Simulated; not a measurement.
**Molecular dynamics of TaNH$_{3}$Cl$_{4}$F (part 1 of 3)**

The run: molecular dynamics of TaNH$_{3}$Cl$_{4}$F. Method and program: RKS PBE/def2-SVP.

It belongs to a series of runs on one base structure; here: dynamics from the highest image of the converged band. Figures and captions count atoms from 1; the log counts them from 0 in places.

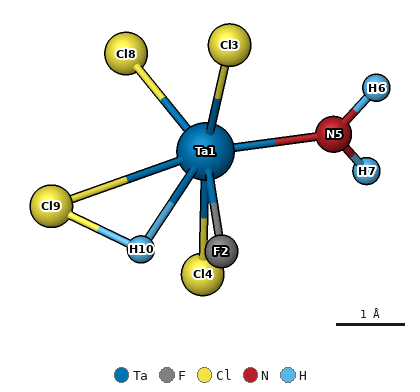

The starting structure (ball-and-stick view, seen at a tilt; atoms are numbered from 1 in the order of the input). Sticks mark near contacts.

### Results in brief

```json
{"quantity": "outcome", "value": "finished"}
{"quantity": "mean temperature over the second half", "value": "235 K"}
{"quantity": "trajectory", "value": "200 steps, 100 fs"}
{"quantity": "ensemble", "value": "nve"}
{"quantity": "temperature in the input", "value": "100.0 K"}
{"quantity": "time step", "value": "0.5 fs"}
{"quantity": "potential energy (last step)", "value": "−55863.4700 eV"}
{"quantity": "mean-field energy (last step)", "value": "−55863.4700 eV"}
{"quantity": "largest force (length of the vector) (last step)", "value": "0.636 eV/Å"}
{"quantity": "hardware", "value": "4 threads of Arm Neoverse V1, 24 GiB of memory available, shared host"}
{"quantity": "wall time", "value": "9.1 min (CPU time 35 min)"}
{"quantity": "peak memory", "value": "0.24 GiB"}
```

### Remarks

So short a trajectory is not equilibrated.

### The input
```yaml
crystal:
  periodic: [false, false, false]
  atoms:
    - { symbol: Ta, position_ang: [-0.146848, -0.208941, 0.210975] }
    - { symbol: F, position_ang: [1.894035, 0.297774, 0.526467] }
    - { symbol: Cl, position_ang: [-0.41668, 0.204575, 2.502238] }
    - { symbol: Cl, position_ang: [0.40881, -0.271535, -2.065457] }
    - { symbol: "N", position_ang: [-0.880914, 1.585337, -0.108625] }
    - { symbol: H, position_ang: [-1.245523, 2.202647, 0.62599] }
    - { symbol: H, position_ang: [-0.944428, 2.02809, -1.032622] }
    - { symbol: Cl, position_ang: [-1.961236, -1.62499, 0.030055] }
    - { symbol: Cl, position_ang: [1.450047, -2.274779, 0.715664] }
    - { symbol: H, position_ang: [2.08924, -0.865976, 0.683317] }
basis:
  gaussian: { orbitals: def2-SVP }
hamiltonian:
  xc: pbe
md:
  timestep: 0.5
  n_steps: 200
  ensemble: nve
  temperature: 100.0
  initial_velocities: maxwell_boltzmann
  seed: 6000
```

Launch command:
```bash
dft run input.yaml --threads 4 --pin off --max-ram 5120MiB --backend cpu --events-out ev --progress --plain --runs-dir out
```

### Log
```
Engine: dft, aarch64-unknown-linux-gnu
Functional definition: PBE
  parameter kappa = 0.804
  parameter beta = 0.06672455060314922
  exchange = pbe_x(kappa = kappa, mu = beta*pi^2/3)
  correlation = pbe_c(beta = beta)
1578 factors; their error is unknown
mean field evaluation 1: about -55852.8347 eV, gradient 7.2e1 eV
mean field evaluation 2: about -55722.5091 eV, gradient 2.4e2 eV
mean field evaluation 4: about -55858.2144 eV, gradient 4.6e1 eV
mean field evaluation 8: about -55863.3858 eV, gradient 2.3e-1 eV
mean field evaluation 16: about -55863.2898 eV, gradient 2.5e-3 eV
mean field -55863.28978663 eV, -2052.9380341608 hartree, gradient 2.4e-5 eV, S^2 0.000000; 0 other end points of the search recorded, 0 dependent functions left out
the calculation of the forces begins
reference -55863.28985372 eV, -2052.9380366262 hartree; 50, 50 occupied and 97, 97 virtual orbitals, 1578 factors
md step     0: t =     0.00 fs  T =   100.0 K  F+E_penalty+E_count = -55863.28978663 eV  E_kin = 0.103408 eV  conserved = -55863.18637863 eV  (33 SCF iters)
these checks for a lower state are left out or cut short: starts, cluster_reference, orbital_swaps, neighbouring_geometries, increment
1578 factors; their error is unknown
mean field -55863.28781623 eV, -2052.9379617500 hartree, gradient 1.3e-5 eV, S^2 0.000000; 0 other end points of the search recorded, 0 dependent functions left out
the calculation of the forces begins
reference -55863.28788333 eV, -2052.9379642158 hartree; 50, 50 occupied and 97, 97 virtual orbitals, 1578 factors
md step     1: t =     0.50 fs  T =    98.1 K  F+E_penalty+E_count = -55863.28781623 eV  E_kin = 0.101483 eV  conserved = -55863.18633290 eV  (34 SCF iters)
[... from here on the SCF iterations and repeated set-up lines of each step are left out, up to the last step ...]
md step     2: t =     1.00 fs  T =    93.3 K  F+E_penalty+E_count = -55863.28269862 eV  E_kin = 0.096489 eV  conserved = -55863.18621003 eV  (34 SCF iters)
md step     3: t =     1.50 fs  T =    87.3 K  F+E_penalty+E_count = -55863.27633476 eV  E_kin = 0.090274 eV  conserved = -55863.18606068 eV  (34 SCF iters)
md step     4: t =     2.00 fs  T =    82.3 K  F+E_penalty+E_count = -55863.27101737 eV  E_kin = 0.085062 eV  conserved = -55863.18595540 eV  (33 SCF iters)
md step     5: t =     2.50 fs  T =    79.7 K  F+E_penalty+E_count = -55863.26836117 eV  E_kin = 0.082416 eV  conserved = -55863.18594556 eV  (33 SCF iters)
md step     6: t =     3.00 fs  T =    79.8 K  F+E_penalty+E_count = -55863.26852293 eV  E_kin = 0.082490 eV  conserved = -55863.18603335 eV  (33 SCF iters)
md step     7: t =     3.50 fs  T =    81.2 K  F+E_penalty+E_count = -55863.27016646 eV  E_kin = 0.083996 eV  conserved = -55863.18617055 eV  (33 SCF iters)
md step     8: t =     4.00 fs  T =    82.1 K  F+E_penalty+E_count = -55863.27118876 eV  E_kin = 0.084901 eV  conserved = -55863.18628818 eV  (33 SCF iters)
md step     9: t =     4.50 fs  T =    80.7 K  F+E_penalty+E_count = -55863.26977019 eV  E_kin = 0.083436 eV  conserved = -55863.18633435 eV  (33 SCF iters)
md step    10: t =     5.00 fs  T =    76.3 K  F+E_penalty+E_count = -55863.26518366 eV  E_kin = 0.078889 eV  conserved = -55863.18629452 eV  (33 SCF iters)
md step    11: t =     5.50 fs  T =    69.5 K  F+E_penalty+E_count = -55863.25803165 eV  E_kin = 0.071840 eV  conserved = -55863.18619135 eV  (33 SCF iters)
md step    12: t =     6.00 fs  T =    61.7 K  F+E_penalty+E_count = -55863.24991552 eV  E_kin = 0.063849 eV  conserved = -55863.18606680 eV  (33 SCF iters)
md step    13: t =     6.50 fs  T =    54.9 K  F+E_penalty+E_count = -55863.24278204 eV  E_kin = 0.056817 eV  conserved = -55863.18596553 eV  (33 SCF iters)
md step    14: t =     7.00 fs  T =    50.6 K  F+E_penalty+E_count = -55863.23822479 eV  E_kin = 0.052305 eV  conserved = -55863.18591990 eV  (33 SCF iters)
md step    15: t =     7.50 fs  T =    49.3 K  F+E_penalty+E_count = -55863.23696319 eV  E_kin = 0.051019 eV  conserved = -55863.18594395 eV  (33 SCF iters)
md step    16: t =     8.00 fs  T =    50.9 K  F+E_penalty+E_count = -55863.23861622 eV  E_kin = 0.052585 eV  conserved = -55863.18603076 eV  (33 SCF iters)
md step    17: t =     8.50 fs  T =    53.8 K  F+E_penalty+E_count = -55863.24181623 eV  E_kin = 0.055663 eV  conserved = -55863.18615337 eV  (34 SCF iters)
md step    18: t =     9.00 fs  T =    56.5 K  F+E_penalty+E_count = -55863.24464392 eV  E_kin = 0.058374 eV  conserved = -55863.18627001 eV  (35 SCF iters)
md step    19: t =     9.50 fs  T =    57.0 K  F+E_penalty+E_count = -55863.24529362 eV  E_kin = 0.058959 eV  conserved = -55863.18633497 eV  (32 SCF iters)
md step    20: t =    10.00 fs  T =    54.6 K  F+E_penalty+E_count = -55863.24278533 eV  E_kin = 0.056469 eV  conserved = -55863.18631634 eV  (34 SCF iters)
md step    21: t =    10.50 fs  T =    49.5 K  F+E_penalty+E_count = -55863.23744817 eV  E_kin = 0.051234 eV  conserved = -55863.18621420 eV  (34 SCF iters)
md step    22: t =    11.00 fs  T =    43.4 K  F+E_penalty+E_count = -55863.23089762 eV  E_kin = 0.044829 eV  conserved = -55863.18606897 eV  (34 SCF iters)
md step    23: t =    11.50 fs  T =    38.1 K  F+E_penalty+E_count = -55863.22539442 eV  E_kin = 0.039446 eV  conserved = -55863.18594840 eV  (33 SCF iters)
md step    24: t =    12.00 fs  T =    35.7 K  F+E_penalty+E_count = -55863.22280191 eV  E_kin = 0.036889 eV  conserved = -55863.18591311 eV  (33 SCF iters)
md step    25: t =    12.50 fs  T =    36.4 K  F+E_penalty+E_count = -55863.22366408 eV  E_kin = 0.037683 eV  conserved = -55863.18598093 eV  (35 SCF iters)
md step    26: t =    13.00 fs  T =    39.5 K  F+E_penalty+E_count = -55863.22693451 eV  E_kin = 0.040819 eV  conserved = -55863.18611598 eV  (35 SCF iters)
md step    27: t =    13.50 fs  T =    42.8 K  F+E_penalty+E_count = -55863.23051838 eV  E_kin = 0.044267 eV  conserved = -55863.18625092 eV  (34 SCF iters)
md step    28: t =    14.00 fs  T =    44.5 K  F+E_penalty+E_count = -55863.23229895 eV  E_kin = 0.045974 eV  conserved = -55863.18632505 eV  (35 SCF iters)
md step    29: t =    14.50 fs  T =    43.3 K  F+E_penalty+E_count = -55863.23107903 eV  E_kin = 0.044767 eV  conserved = -55863.18631205 eV  (35 SCF iters)
md step    30: t =    15.00 fs  T =    39.4 K  F+E_penalty+E_count = -55863.22700906 eV  E_kin = 0.040784 eV  conserved = -55863.18622457 eV  (35 SCF iters)
md step    31: t =    15.50 fs  T =    34.1 K  F+E_penalty+E_count = -55863.22141306 eV  E_kin = 0.035312 eV  conserved = -55863.18610099 eV  (34 SCF iters)
md step    32: t =    16.00 fs  T =    29.2 K  F+E_penalty+E_count = -55863.21620209 eV  E_kin = 0.030215 eV  conserved = -55863.18598666 eV  (35 SCF iters)
md step    33: t =    16.50 fs  T =    26.3 K  F+E_penalty+E_count = -55863.21316183 eV  E_kin = 0.027243 eV  conserved = -55863.18591881 eV  (35 SCF iters)
md step    34: t =    17.00 fs  T =    26.5 K  F+E_penalty+E_count = -55863.21335730 eV  E_kin = 0.027439 eV  conserved = -55863.18591784 eV  (34 SCF iters)
md step    35: t =    17.50 fs  T =    29.8 K  F+E_penalty+E_count = -55863.21680383 eV  E_kin = 0.030820 eV  conserved = -55863.18598358 eV  (35 SCF iters)
md step    36: t =    18.00 fs  T =    35.2 K  F+E_penalty+E_count = -55863.22246926 eV  E_kin = 0.036374 eV  conserved = -55863.18609532 eV  (34 SCF iters)
md step    37: t =    18.50 fs  T =    41.0 K  F+E_penalty+E_count = -55863.22860789 eV  E_kin = 0.042392 eV  conserved = -55863.18621549 eV  (35 SCF iters)
md step    38: t =    19.00 fs  T =    45.5 K  F+E_penalty+E_count = -55863.23335984 eV  E_kin = 0.047061 eV  conserved = -55863.18629883 eV  (34 SCF iters)
md step    39: t =    19.50 fs  T =    47.5 K  F+E_penalty+E_count = -55863.23546153 eV  E_kin = 0.049154 eV  conserved = -55863.18630761 eV  (35 SCF iters)
md step    40: t =    20.00 fs  T =    47.0 K  F+E_penalty+E_count = -55863.23481825 eV  E_kin = 0.048587 eV  conserved = -55863.18623130 eV  (35 SCF iters)
md step    41: t =    20.50 fs  T =    45.0 K  F+E_penalty+E_count = -55863.23264684 eV  E_kin = 0.046548 eV  conserved = -55863.18609876 eV  (35 SCF iters)
md step    42: t =    21.00 fs  T =    43.6 K  F+E_penalty+E_count = -55863.23101118 eV  E_kin = 0.045039 eV  conserved = -55863.18597217 eV  (35 SCF iters)
md step    43: t =    21.50 fs  T =    44.4 K  F+E_penalty+E_count = -55863.23186325 eV  E_kin = 0.045946 eV  conserved = -55863.18591756 eV  (35 SCF iters)
md step    44: t =    22.00 fs  T =    48.4 K  F+E_penalty+E_count = -55863.23604161 eV  E_kin = 0.050075 eV  conserved = -55863.18596650 eV  (34 SCF iters)
md step    45: t =    22.50 fs  T =    54.8 K  F+E_penalty+E_count = -55863.24279470 eV  E_kin = 0.056698 eV  conserved = -55863.18609708 eV  (35 SCF iters)
md step    46: t =    23.00 fs  T =    61.8 K  F+E_penalty+E_count = -55863.25011815 eV  E_kin = 0.063872 eV  conserved = -55863.18624586 eV  (34 SCF iters)
md step    47: t =    23.50 fs  T =    67.1 K  F+E_penalty+E_count = -55863.25571126 eV  E_kin = 0.069365 eV  conserved = -55863.18634629 eV  (34 SCF iters)
md step    48: t =    24.00 fs  T =    69.3 K  F+E_penalty+E_count = -55863.25800431 eV  E_kin = 0.071644 eV  conserved = -55863.18636044 eV  (35 SCF iters)
md step    49: t =    24.50 fs  T =    68.1 K  F+E_penalty+E_count = -55863.25675909 eV  E_kin = 0.070469 eV  conserved = -55863.18629049 eV  (34 SCF iters)
md step    50: t =    25.00 fs  T =    64.7 K  F+E_penalty+E_count = -55863.25305206 eV  E_kin = 0.066882 eV  conserved = -55863.18617014 eV  (35 SCF iters)
md step    51: t =    25.50 fs  T =    60.7 K  F+E_penalty+E_count = -55863.24876448 eV  E_kin = 0.062719 eV  conserved = -55863.18604538 eV  (33 SCF iters)
md step    52: t =    26.00 fs  T =    57.9 K  F+E_penalty+E_count = -55863.24586113 eV  E_kin = 0.059903 eV  conserved = -55863.18595801 eV  (34 SCF iters)
md step    53: t =    26.50 fs  T =    57.8 K  F+E_penalty+E_count = -55863.24572398 eV  E_kin = 0.059789 eV  conserved = -55863.18593475 eV  (33 SCF iters)
md step    54: t =    27.00 fs  T =    60.7 K  F+E_penalty+E_count = -55863.24872192 eV  E_kin = 0.062740 eV  conserved = -55863.18598198 eV  (35 SCF iters)
md step    55: t =    27.50 fs  T =    65.8 K  F+E_penalty+E_count = -55863.25410757 eV  E_kin = 0.068023 eV  conserved = -55863.18608466 eV  (35 SCF iters)
md step    56: t =    28.00 fs  T =    71.6 K  F+E_penalty+E_count = -55863.26026179 eV  E_kin = 0.074053 eV  conserved = -55863.18620886 eV  (34 SCF iters)
md step    57: t =    28.50 fs  T =    76.3 K  F+E_penalty+E_count = -55863.26524066 eV  E_kin = 0.078932 eV  conserved = -55863.18630840 eV  (35 SCF iters)
md step    58: t =    29.00 fs  T =    78.5 K  F+E_penalty+E_count = -55863.26749946 eV  E_kin = 0.081159 eV  conserved = -55863.18634042 eV  (34 SCF iters)
md step    59: t =    29.50 fs  T =    77.6 K  F+E_penalty+E_count = -55863.26655782 eV  E_kin = 0.080274 eV  conserved = -55863.18628382 eV  (35 SCF iters)
md step    60: t =    30.00 fs  T =    74.6 K  F+E_penalty+E_count = -55863.26330923 eV  E_kin = 0.077153 eV  conserved = -55863.18615605 eV  (35 SCF iters)
md step    61: t =    30.50 fs  T =    71.3 K  F+E_penalty+E_count = -55863.25973342 eV  E_kin = 0.073720 eV  conserved = -55863.18601310 eV  (35 SCF iters)
md step    62: t =    31.00 fs  T =    69.7 K  F+E_penalty+E_count = -55863.25802671 eV  E_kin = 0.072101 eV  conserved = -55863.18592569 eV  (34 SCF iters)
md step    63: t =    31.50 fs  T =    71.2 K  F+E_penalty+E_count = -55863.25952565 eV  E_kin = 0.073585 eV  conserved = -55863.18594016 eV  (34 SCF iters)
md step    64: t =    32.00 fs  T =    75.4 K  F+E_penalty+E_count = -55863.26400965 eV  E_kin = 0.077960 eV  conserved = -55863.18604931 eV  (35 SCF iters)
md step    65: t =    32.50 fs  T =    80.8 K  F+E_penalty+E_count = -55863.26980322 eV  E_kin = 0.083605 eV  conserved = -55863.18619813 eV  (35 SCF iters)
md step    66: t =    33.00 fs  T =    85.4 K  F+E_penalty+E_count = -55863.27460999 eV  E_kin = 0.088294 eV  conserved = -55863.18631613 eV  (35 SCF iters)
md step    67: t =    33.50 fs  T =    87.3 K  F+E_penalty+E_count = -55863.27659024 eV  E_kin = 0.090236 eV  conserved = -55863.18635472 eV  (35 SCF iters)
md step    68: t =    34.00 fs  T =    85.9 K  F+E_penalty+E_count = -55863.27512048 eV  E_kin = 0.088815 eV  conserved = -55863.18630547 eV  (35 SCF iters)
md step    69: t =    34.50 fs  T =    82.0 K  F+E_penalty+E_count = -55863.27094445 eV  E_kin = 0.084749 eV  conserved = -55863.18619537 eV  (35 SCF iters)
md step    70: t =    35.00 fs  T =    77.1 K  F+E_penalty+E_count = -55863.26577040 eV  E_kin = 0.079702 eV  conserved = -55863.18606872 eV  (35 SCF iters)
md step    71: t =    35.50 fs  T =    73.1 K  F+E_penalty+E_count = -55863.26157840 eV  E_kin = 0.075608 eV  conserved = -55863.18597022 eV  (35 SCF iters)
md step    72: t =    36.00 fs  T =    71.5 K  F+E_penalty+E_count = -55863.25991853 eV  E_kin = 0.073988 eV  conserved = -55863.18593071 eV  (34 SCF iters)
md step    73: t =    36.50 fs  T =    73.0 K  F+E_penalty+E_count = -55863.26141316 eV  E_kin = 0.075451 eV  conserved = -55863.18596172 eV  (33 SCF iters)
md step    74: t =    37.00 fs  T =    76.9 K  F+E_penalty+E_count = -55863.26557139 eV  E_kin = 0.079518 eV  conserved = -55863.18605331 eV  (33 SCF iters)
md step    75: t =    37.50 fs  T =    82.0 K  F+E_penalty+E_count = -55863.27095213 eV  E_kin = 0.084777 eV  conserved = -55863.18617525 eV  (34 SCF iters)
md step    76: t =    38.00 fs  T =    86.4 K  F+E_penalty+E_count = -55863.27564888 eV  E_kin = 0.089365 eV  conserved = -55863.18628404 eV  (35 SCF iters)
md step    77: t =    38.50 fs  T =    88.6 K  F+E_penalty+E_count = -55863.27798532 eV  E_kin = 0.091652 eV  conserved = -55863.18633366 eV  (35 SCF iters)
md step    78: t =    39.00 fs  T =    87.9 K  F+E_penalty+E_count = -55863.27722167 eV  E_kin = 0.090925 eV  conserved = -55863.18629660 eV  (32 SCF iters)
md step    79: t =    39.50 fs  T =    84.9 K  F+E_penalty+E_count = -55863.27397206 eV  E_kin = 0.087792 eV  conserved = -55863.18618023 eV  (35 SCF iters)
md step    80: t =    40.00 fs  T =    81.3 K  F+E_penalty+E_count = -55863.27006904 eV  E_kin = 0.084037 eV  conserved = -55863.18603233 eV  (35 SCF iters)
md step    81: t =    40.50 fs  T =    79.2 K  F+E_penalty+E_count = -55863.26781099 eV  E_kin = 0.081888 eV  conserved = -55863.18592347 eV  (35 SCF iters)
md step    82: t =    41.00 fs  T =    80.2 K  F+E_penalty+E_count = -55863.26888119 eV  E_kin = 0.082972 eV  conserved = -55863.18590942 eV  (34 SCF iters)
md step    83: t =    41.50 fs  T =    84.6 K  F+E_penalty+E_count = -55863.27350159 eV  E_kin = 0.087504 eV  conserved = -55863.18599793 eV  (35 SCF iters)
md step    84: t =    42.00 fs  T =    91.1 K  F+E_penalty+E_count = -55863.28031366 eV  E_kin = 0.094169 eV  conserved = -55863.18614430 eV  (35 SCF iters)
md step    85: t =    42.50 fs  T =    97.5 K  F+E_penalty+E_count = -55863.28705446 eV  E_kin = 0.100776 eV  conserved = -55863.18627868 eV  (34 SCF iters)
```
